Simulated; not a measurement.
AlH₃O₃

```xyz
7

Al    0.0167   -0.2883    0.0904
O    -0.0993   -0.0740    1.7670
H    -0.8883   -0.0032    2.3058
O     1.5901   -0.3290   -0.5375
H     1.7750   -0.4501   -1.4717
O    -1.2884   -0.4631   -0.9842
H    -2.2251   -0.4723   -0.7790
```

Level of theory: RKS r2SCAN-D4/def2-SVP.

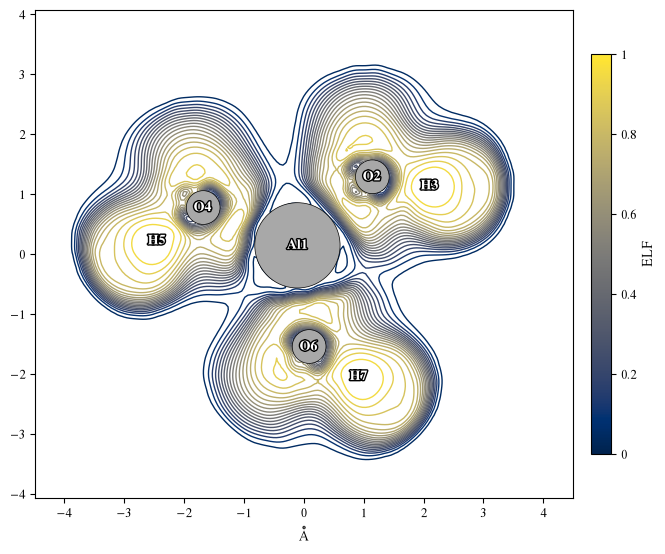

Figure 1. ELF on the molecular plane. Grey discs cover the atomic cores.

### What do the fields say about this system?

- The plane passes through Al, O and H nuclei.
- Al–O (1.69 Å): the ELF peaks at about 0.85 in the valence shell of O, 0.6 Å from its nucleus, and is about 0.40 at the midpoint.
- O–H (0.96 Å): the ELF climbs to about 1 towards the hydrogen, as it does in any bond to H (a covalent bond by its length).
- The ELF also peaks beside O6, O4 and O2, away from the bonds: lone-pair regions.

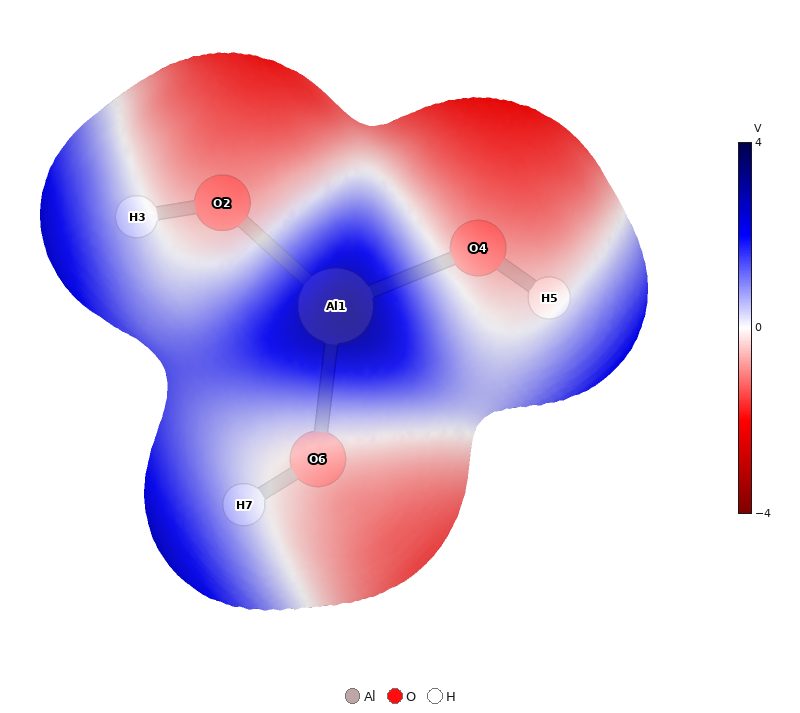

Figure 2. The electrostatic potential painted on the density surface at 0.002 e/bohr³, seen across its widest extent; red is negative and blue positive.

### Where is the surface potential most negative and most positive?

The most negative region (about −2.0 V) lies over O4, the most positive (about +3.0 V) over Al1. O4 is a likely acceptor of a hydrogen bond.

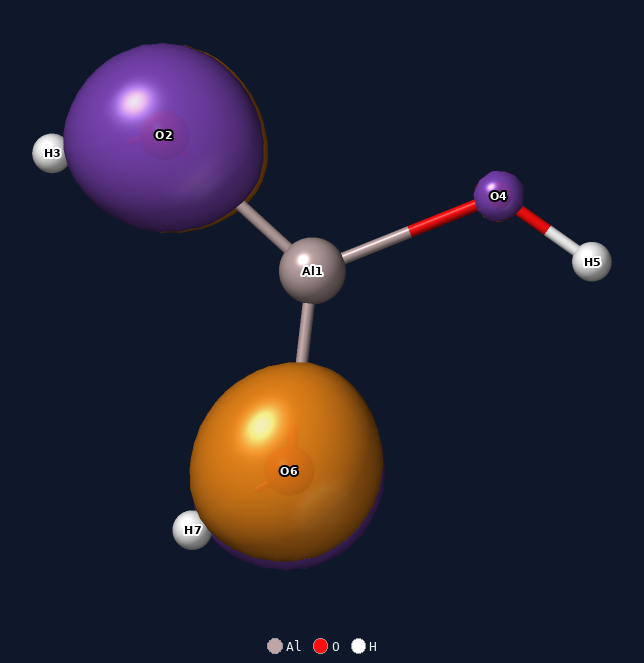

Figure 3. The HOMO−1 at ±0.15 Å⁻³ᐟ² (orange and purple are the two phases), seen across its widest extent.

### Describe this orbital and give its energy.

Its weight (Hirshfeld) is mainly on O6 (about 45 %) and O2 (about 40 %); it changes sign across the molecular plane (π type). Its energy is −7.31 eV.

Time and hardware: the r2SCAN-D4/def2-SVP relaxation behind this (7 atoms in its input) needed 17 s of wall time on one thread of Intel Xeon 6975P-C (Granite Rapids), with a peak memory of 0.17 GiB. Command: `dft run input.yaml --threads 1 --pin off --max-ram 2048MiB --backend cpu --events-out ev --progress --plain --runs-dir out`. The host was shared, and the program was a development build.
